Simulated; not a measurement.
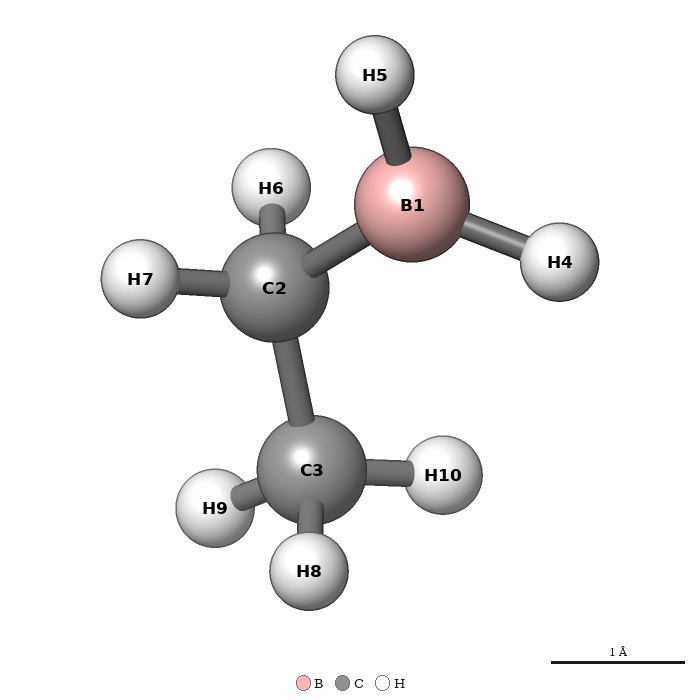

The view is orthographic, and the bar gives the scale. The computed structure is the end point of a PBE0-D4/def2-TZVP optimisation.

Reconstruct the coordinates (Å) as seen: x to the right, y up, z towards the viewer, origin at the mean of the atomic positions.

```xyz
10
C2H7B
B    0.61   0.96   0.91
C   -0.43   0.34  -0.05
C   -0.15  -1.04  -0.62
H    1.73   0.53   1.00
H    0.33   1.94   1.55
H   -0.45   1.09  -0.86
H   -1.44   0.40   0.37
H   -0.17  -1.81   0.16
H   -0.88  -1.33  -1.38
H    0.85  -1.08  -1.08
```

The PBE0-D4/def2-TZVP relaxation behind this (10 atoms in its input) took 13 s on 4 threads of Arm Neoverse V1. The host was shared with other jobs. The program was a development build.
